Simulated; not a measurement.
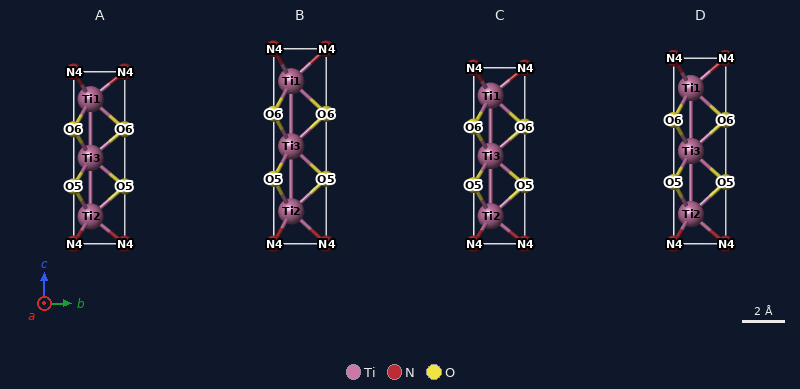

4 geometries from one relaxation of crystalline Ti$_{3}$NO$_{2}$ (a generated structure, set up in P-6m2) (coarse preliminary run), in shuffled order. Style: ball-and-stick. Shown: the cell of the calculation, along the a axis.

Computed with DFT PBE, scalar-relativistic, plane waves, PAW. Set-up: plane-wave cutoff 420 eV; k-point mesh 6 × 6 × 2; occupations gaussian; smearing width 0.1 eV; collinear spin; cell and atoms relaxed; force threshold 0.04 eV/Å; at most 70 steps.

Q: Order the frames from highest to lowest energy.

A: B, D, C, A. They are steps 0, 1, 2, 8, at +361 meV per atom, +130 meV per atom, +7.8 meV per atom relative to the last. Over 6 accepted moves (8 points after the start) the energy falls by 361 meV per atom. The largest force component goes from 2 to 0.00072 eV/Å. Pressure: −30.96 GPa at the start and 0.04 GPa at the end. The SCF was repeated twice at an unchanged geometry on a basis and grid sized afresh for the cell, which shifted the energy by 2.8 meV per atom at most. The largest moves relative to the cell, 0.062 Å, are those of Ti1 and Ti2. Ti1 goes along +c. Largest moves by element: Ti 0.062 Å, O 0.004 Å. N stays in place. The volume changes by −17.3 %, with a = b 2.949 → 2.856 Å (−3.2 %), c 9.452 → 8.335 Å (−11.8 %). Some distances before and after: Ti1–Ti2 3.151 → 2.655 Å, Ti1–Ti3 3.151 → 2.840 Å, Ti1–N4 2.320 → 2.117 Å, Ti3–O5 2.320 → 2.154 Å. Bond angles that change, for instance: Ti1–N4–Ti2 85.5° → 77.7°, Ti1–N4–Ti1 78.9° → 84.8°, Ti3–O6–Ti3 78.9° → 83.1°. The space group stays P-6m2 (No. 187). The program noted that the starting moments weren't kept. Cost: 38 s on 1 thread of Intel(R) Xeon(R) 6975P-C (Granite Rapids), with other jobs on the host, peak memory 0.42 GiB.
